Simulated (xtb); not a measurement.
**C4H13BSi (SMILES CCBCC[SiH3]): GFN-FF**

We compute a structure relaxation of C4H13BSi. 

The results are computed with xtb 6.7.1.

4 further runs of the same task are left out: 4 set aside as unsound or not needed.

**1. The system as given**

The species is C4H13BSi (19 atoms), meant as a singlet with charge 0. As SMILES, `CCBCC[SiH3]`. All atoms were displaced at random from a relaxed shape. The run starts from this shape.

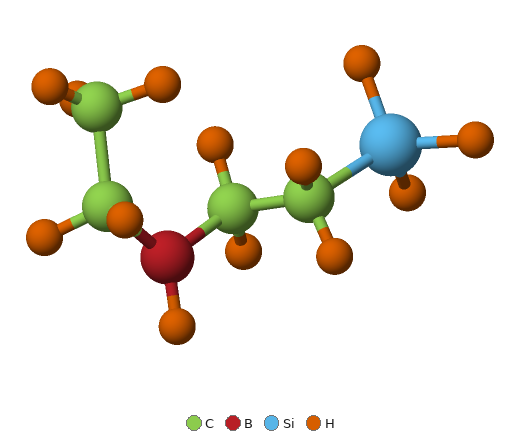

The structure, seen from a chosen angle (carbon green, boron red, silicon blue, hydrogen orange).

**2. A geometry optimisation at GFN-FF**

input.xyz reads:

```xyz
19

C      1.882070    -1.765770    -0.006790
C      2.186910    -0.256750    -0.525040
B      1.004490     0.715490    -1.012950
C     -0.597830     0.308550    -0.747120
C     -0.894720     0.866540     0.609390
Si    -2.683080     0.531700     1.056190
H      2.747680    -2.288080     0.109780
H      1.173720    -1.579120     0.863310
H      1.278420    -2.238950    -0.903360
H      2.859490    -0.315210    -1.465320
H      2.805480     0.269710     0.282640
H      1.208080     1.786500    -1.337310
H     -0.817430    -0.779890    -0.654590
H     -1.215000     0.818420    -1.585520
H     -0.304170     0.560790     1.400410
H     -0.744220     1.956070     0.657400
H     -2.908430    -0.907350     1.103220
H     -3.654620     1.074360    -0.058040
H     -3.210670     1.198560     2.297630
```

The run is started by

```bash
$ xtb -o lax --gff -- input.xyz > run.log
```

Output:

```text
* xtb version 6.7.1
[...]
   *** GEOMETRY OPTIMIZATION CONVERGED AFTER 9 ITERATIONS ***
[...]
         ::                     SUMMARY                     ::
         :::::::::::::::::::::::::::::::::::::::::::::::::::::
         :: total energy              -2.400136637739 Eh    ::
         :: gradient norm              0.001596258463 Eh/a0 ::
         ::.................................................::
         :: bond energy               -2.516142297588 Eh    ::
         :: angle energy               0.018908391614 Eh    ::
         :: torsion energy             0.000976360033 Eh    ::
         :: repulsion energy           0.112582800821 Eh    ::
         :: electrostat energy        -0.005671650459 Eh    ::
         :: dispersion energy         -0.010398824739 Eh    ::
         :: HB energy                  0.000000000000 Eh    ::
         :: XB energy                  0.000000000000 Eh    ::
         :: bonded atm energy         -0.000391417421 Eh    ::
         :: external energy            0.000000000000 Eh    ::
         :: add. restraining           0.000000000000 Eh    ::
         :: total charge              -0.000000000000 e     ::
[...]
molecular dipole:
                 x           y           z       tot (Debye)
 q only:       -0.024      -0.033       0.077       0.220
           -------------------------------------------------
          |                Geometry Summary                 |
[...]
          | TOTAL ENERGY               -2.400136637739 Eh   |
          | GRADIENT NORM               0.001596258463 Eh/α |
           -------------------------------------------------
########################################################################
[WARNING] Runtime exception occurred
-1- gfnff_setup: Could not read topology file.
########################################################################
[...]
```

Standard error:

```text
normal termination of xtb
```

It also wrote xtbopt.xyz:

```text
19
 energy: -2.400136637739 gnorm: 0.001596258463 xtb: 6.7.1
C            1.81443781755302       -1.66275558609888       -0.09639340714385
C            2.18623311886282       -0.28016211149533       -0.56449149553575
B            1.00159962217868        0.64524675192563       -1.04718083858917
C           -0.50510956259317        0.34690228912237       -0.69686328372013
C           -0.93772660098219        0.91524706193056        0.62428825942178
Si          -2.74429375469171        0.54613798175100        1.04090875153883
H            2.69237323261123       -2.24841454940901        0.19193644383525
H            1.14990308008044       -1.62172964200016        0.76977008291331
H            1.29211156030912       -2.21714475536638       -0.87887310207145
H            2.86955039228780       -0.32388543413669       -1.41790454238364
H            2.69861201819076        0.27915488999591        0.22403408661573
H            1.26203820545176        1.74084009397773       -1.36713281412109
H           -0.63212314244564       -0.73804843614711       -0.71291003371768
H           -1.11569095060733        0.74244532130307       -1.51286468353664
H           -0.32212768093850        0.51818987381841        1.43447859858536
H           -0.80931969277087        2.00005865255993        0.63731197629979
H           -2.98278941413101       -0.89632537928011        1.15151016478823
H           -3.64245458597420        1.04823470259887       -0.00236781609979
H           -3.15905366239117        1.16157827495045        2.30667365292085
```

It took 0.16 s on 1 thread of Intel Xeon at 2.50GHz (Skylake/Cascade Lake), shared host.

The path in brief:

| step | energy from the first frame kept (eV) |
| --- | --- |
| 0 | 0.0000 |
| 1 | -0.8266 |
| 2 | -1.0689 |
| 3 | -1.0982 |
| 4 | -1.1130 |
| 5 | -1.1159 |
| 6 | -1.1175 |
| 7 | -1.1181 |
| 8 | -1.1186 |

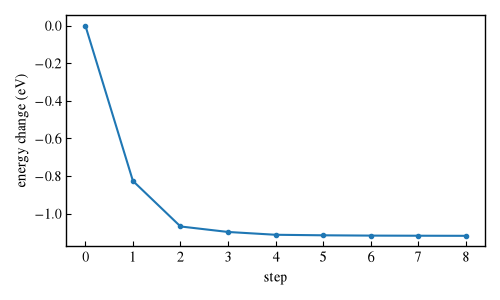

Energy along the run.

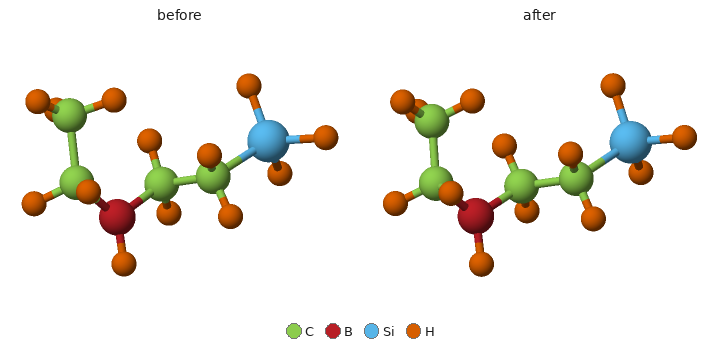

Before and after, at one scale.

After the run. Some bond lengths: C1–C2 1.506 Å, C2–B3 1.579 Å, B3–C4 1.575 Å, C4–C5 1.502 Å, C5–Si6 1.890 Å, C1–H7 1.094 Å, C1–H8 1.092 Å, C1–H9 1.092 Å, C2–H10 1.094 Å, C2–H11 1.094 Å, B3–H12 1.171 Å, C4–H13 1.092 Å, C4–H14 1.093 Å, C5–H15 1.092 Å, C5–H16 1.092 Å, Si6–H17 1.466 Å. Some angles: C1–C2–B3 116.6°, C2–B3–C4 122.6°, B3–C4–C5 113.5°, C4–C5–Si6 113.3°, C1–C2–H10 111.1°, C1–C2–H11 111.2°, B3–C2–H10 104.7°, B3–C2–H11 105.8°, C2–C1–H7 112.0°, C2–C1–H8 111.2°.

**3. Summary of results**

At GFN-FF:

| quantity | value |
| --- | --- |
| steric energy (arbitrary zero) | -2.40014 Eh |
| dipole moment (from atomic charges) | 0.22 D |
| dispersion energy | -27.30 kJ/mol |

What this shows: At the final geometry: Some bond lengths: C1–C2 1.506 Å, C2–B3 1.579 Å, B3–C4 1.575 Å, C4–C5 1.502 Å, C5–Si6 1.890 Å, C1–H7 1.094 Å, C1–H8 1.092 Å, C1–H9 1.092 Å, C2–H10 1.094 Å, C2–H11 1.094 Å, B3–H12 1.171 Å, C4–H13 1.092 Å, C4–H14 1.093 Å, C5–H15 1.092 Å, C5–H16 1.092 Å, Si6–H17 1.466 Å. Some angles: C1–C2–B3 116.6°, C2–B3–C4 122.6°, B3–C4–C5 113.5°, C4–C5–Si6 113.3°, C1–C2–H10 111.1°, C1–C2–H11 111.2°, B3–C2–H10 104.7°, B3–C2–H11 105.8°, C2–C1–H7 112.0°, C2–C1–H8 111.2°. The optimisation took 9 steps and changed the energy by -1.119 eV.
